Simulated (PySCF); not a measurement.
WFOH: frequency calculation

System: WFOH.
Method: UKS-based PBE0, W def2-TZVP with ECP60, F def2-TZVP, O def2-TZVP, H def2-TZVP; non-relativistic Hamiltonian with a scalar-relativistic core potential; density fitting (PySCF 2.14.0).

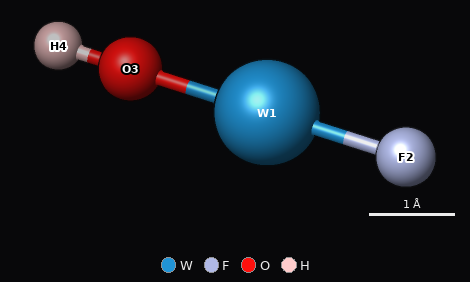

**Figure 1.** The input geometry (ball-and-stick view, seen at an oblique angle; atoms are numbered from 1 in the order of the input). Sticks mark near contacts. Bond lengths as drawn: F–W 1.84 Å, H–O 0.95 Å and O–W 1.81 Å.

Input file:
```python
from pyscf import gto, scf, dft
mol = gto.M(atom='''
W     -0.014271     0.002008     0.002104
F      1.784745    -0.251184    -0.263160
O     -1.784153     0.251101     0.263073
H     -2.719780     0.382781     0.401030''',
    basis={'W': 'def2-TZVP', 'F': 'def2-TZVP', 'O': 'def2-TZVP', 'H': 'def2-TZVP'},
    ecp={'W': 'def2-TZVP'},
    charge=0, spin=0)
mf = dft.UKS(mol, xc='PBE0')
mf.grids.atom_grid = (75, 302)
aux = {'W': 'def2-universal-JKFIT', 'F': 'def2-universal-JKFIT', 'O': 'def2-universal-JKFIT', 'H': 'def2-universal-JKFIT'}
mf = mf.density_fit(auxbasis=aux)
mf.conv_tol = 1e-09
mf.diis_space = 10
mf.max_cycle = 60
mf.verbose = 4
mf.kernel()
```

The script is an equivalent of the set-up of the self-consistent field. The run itself was carried out by a driver, which started from the orbitals of the step before it where there was one and computed the further properties.

Machine: 4 threads of Arm Neoverse V1, 24 GiB of memory available, shared host.

Launched with:
```bash
OMP_NUM_THREADS=4 python axn.py task.json out
```

What the program printed:
```
init E= -242.652299827285
  alpha nocc = 16  HOMO = -0.222575159604669  LUMO = -0.0883208232008847
  beta  nocc = 16  HOMO = -0.222574997541022  LUMO = -0.0883208232008847
  HOMO = -0.222574997541  LUMO = -0.0883208232009  gap/eV = 3.65324
cycle= 1 E= -242.652299827271  delta_E= 1.31e-11  |g|= 7.85e-06  |ddm|= 8.82e-06
  alpha nocc = 16  HOMO = -0.222576454128696  LUMO = -0.0883227446504158
  beta  nocc = 16  HOMO = -0.222576292053544  LUMO = -0.0883227446504158
  HOMO = -0.222576292054  LUMO = -0.0883227446504  gap/eV = 3.65323
Extra cycle  E= -242.652299827193  delta_E= 7.8e-11  |g|= 1.68e-05  |ddm|= 1.56e-05
converged SCF energy = -242.652299827193  <S^2> = 1.0008539  2S+1 = 2.2368316
```

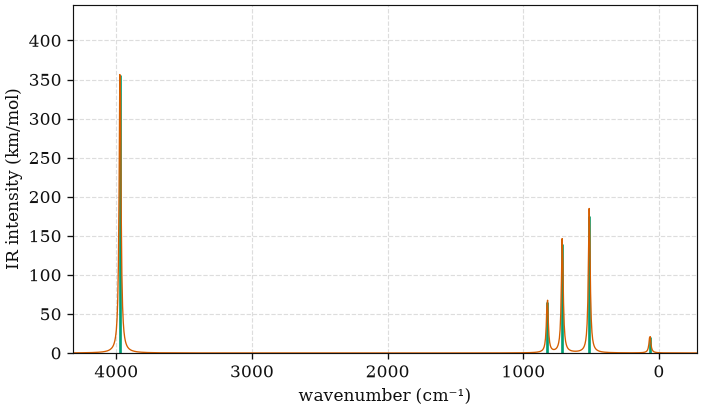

**Figure 2.** Harmonic infrared spectrum, unscaled: sticks (degenerate modes added up, dark ones marked on the axis) with a Lorentzian envelope of 16 cm⁻¹ full width, scaled to the tallest stick. 7 modes from 67 to 3972 cm⁻¹, none imaginary. The strongest line is at 3972 cm⁻¹ (356 km/mol). All modes, in cm⁻¹ (km/mol): 67 (10.4), 67 (10.4), 514 (87), 514 (87), 713 (139), 823 (66), 3972 (356).

Results in brief:

```csv
quantity,value
outcome,converged
total energy,−242.652300 hartree
⟨S²⟩,1.001
HOMO,−6.06 eV
LUMO,−2.40 eV
zero-point energy,0.015190 hartree
dipole moment,3.21 D
"wavenumbers, lowest and highest",67 and 3972 cm⁻¹
wall time,42 s (CPU time 2.3 min)
peak memory,1.4 GiB
```

Checks after the run noted: the SCF density has lower symmetry than the nuclear frame; spin contamination. ⟨S²⟩ is 1.00 against 0.00 for a pure state: the solution is spin-contaminated.
